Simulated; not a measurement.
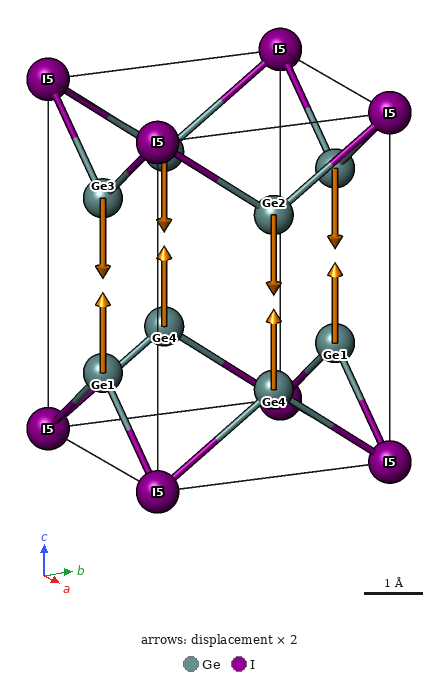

A relaxation of a crystal of Ge$_{4}$I (a generated structure, set up in P4/mmm) (coarse preliminary run). The starting structure is drawn; orange arrows show the displacements (the part carried along by the change of the cell is left out), magnified 2 times.

A ball-and-stick model of the cell of the calculation, seen slightly off an axis.

All numbers below come from an electronic-structure code, DFT PBE, scalar-relativistic, plane waves, PAW.

Input file:
```yaml
crystal:
  lattice:
    - [4.49726317, 0.0, 0.0]
    - [0.0, 4.49726317, 0.0]
    - [0.0, 0.0, 6.36009057]
  atoms:
    - { symbol: Ge, position: [0.5, 0.0, 0.25] }
    - { symbol: Ge, position: [0.0, 0.5, 0.75] }
    - { symbol: Ge, position: [0.5, 0.0, 0.75] }
    - { symbol: Ge, position: [0.0, 0.5, 0.25] }
    - { symbol: I, position: [0.0, 0.0, 0.0] }
basis:
  ecutwfc: 420
kpoints:
  mp_grid: { grid: [4, 4, 4] }
hamiltonian:
  xc: pbe
scf:
  occupations: { method: gaussian, width: 0.1 }
  lower_state_search: "off"
output:
  forces: true
  stress: true
  eigenvalues: true
relax:
  adjacent_minimum: "off"
  f_tol: 0.04
  max_steps: 70
  cell: { stress_tol: 0.4 }
```

Launched with:
```bash
dft run input.yaml --threads 1 --pin off --max-ram 2048MiB --backend cpu --events-out ev --progress --plain --runs-dir out
```

### What happened in the run?

The largest moves relative to the cell, 0.74 Å, are those of Ge1, Ge2, Ge3 and Ge4. Ge2 goes along −c. I stays in place. Cell: a = b 4.497 → 3.820 Å (−15.1 %), c 6.360 → 8.459 Å (+33.0 %). Volume −4.0 %. Near-neighbour distances that change, for instance: Ge1–I5 2.754 → 3.436 Å, I5–I5 4.497 → 3.820 Å, Ge1–Ge3 3.180 → 2.747 Å. The space group stays P4/mmm (No. 123). Over 11 accepted moves (15 points after the start) the energy falls by 3.875 eV per cell of the calculation. Largest force component: 1.3 eV/Å at the start, 0.013 eV/Å at the end. Pressure: 5.84 GPa at the start and 0.07 GPa at the end. The line search rejected the trial steps at points 8, 9 of the run, counted from 0. The SCF was repeated twice at an unchanged geometry on a basis and grid sized afresh for the cell, which shifted the energy by 0.154 eV per cell of the calculation at most.

Timing: the PBE cell relaxation behind this (5 atoms in its input) took 2.1 min on one thread of Arm Neoverse V1, with a peak memory of 0.42 GiB. The host was shared, and the program was a development build.
